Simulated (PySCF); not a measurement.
Run report: C₂H₂F₂O, excited-state calculation

The run: excited-state calculation of C₂H₂F₂O. Method and program: TDDFT (B3LYP5)/CRENBL, RKS, core potentials crenbl, SS(V)PE solvent water (PySCF 2.14.0).

The geometry was optimised with HF/ANO-pVDZ.

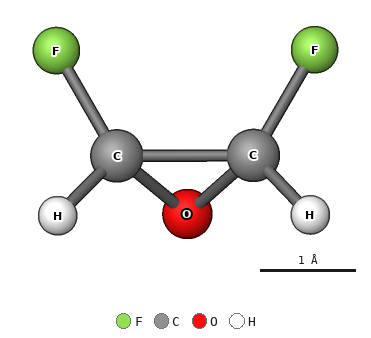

Fig. 1: The structure (ball-and-stick view, seen at a tilt). Bond lengths as drawn: C–C 1.44 Å, C–F 1.33 Å, C–H 1.07 Å and C–O 1.38 Å.

Input file (calc.py):
```python
from pyscf import gto, dft, tdscf, solvent

system = gto.Mole()
system.atom = [
    ('F', (-1.703641, 0.225179, 0.516823)),
    ('C', (-0.455827, -0.234169, 0.506157)),
    ('O', (-0.097501, -0.952638, -0.614571)),
    ('C', (0.468892, 0.294609, -0.458514)),
    ('F', (0.045878, 1.225647, -1.308476)),
    ('H', (-0.178888, -0.642748, 1.458136)),
    ('H', (1.532336, 0.335889, -0.327107)),
]
system.charge = 0
system.max_memory = 1860
system.ecp = {'F': 'crenbl', 'C': 'crenbl', 'O': 'crenbl'}
system.verbose = 3
system.basis = 'crenbl'
system.build()

mf = dft.RKS(system, xc='b3lyp5')
mf = mf.density_fit(auxbasis='aug-cc-pvtz-jkfit')
mf = mf.PCM()
mf.with_solvent.method = 'SS(V)PE'
mf.with_solvent.eps = 78.3553
mf.kernel()

e_final = mf.e_tot
print('E(%s) = %.9f' % ('B3LYP5', e_final))

td = mf.TDDFT()
td.nstates = 4
td.singlet = False
td.kernel()
td.analyze()
roots = td.e * 27.211386
```

Launch command:
```bash
OMP_NUM_THREADS=1 python calc.py
```

What the program printed:
```
WARN: PCM is an experimental feature. It is still in testing.
Features and APIs may be changed in the future.

converged SCF energy = -76.7304045125162
E(B3LYP5) = -76.730404513

WARN: PCM is an experimental feature. It is still in testing.
Features and APIs may be changed in the future.

Excitation energies (eV)
[8.75141175 8.77094126 9.5029752  9.7265874 ]

** Triplet excitation energies and oscillator strengths **
```

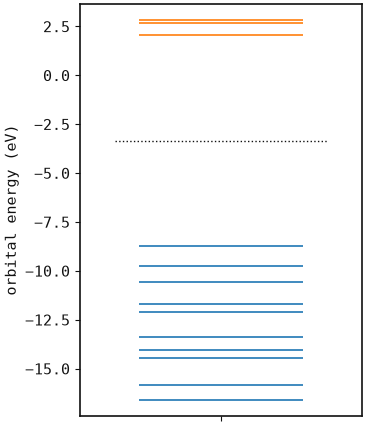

Fig. 2: Orbital energies near the frontier; the dotted line parts filled from empty levels, and levels within 0.02 eV of each other stand side by side. Highest filled −8.76 eV, lowest empty 2.04 eV, 10.80 eV apart.

Summary:

```csv
quantity,value
outcome,converged
total energy,−76.730405 hartree
solvation energy,−0.012001 hartree
basis functions,88
HOMO,−8.76 eV
LUMO,2.04 eV
dipole moment,3.86 D
hardware,"1 thread of Arm Neoverse V2, 24 GiB of memory available, shared host"
wall time,2.9 min
peak memory,0.64 GiB
```
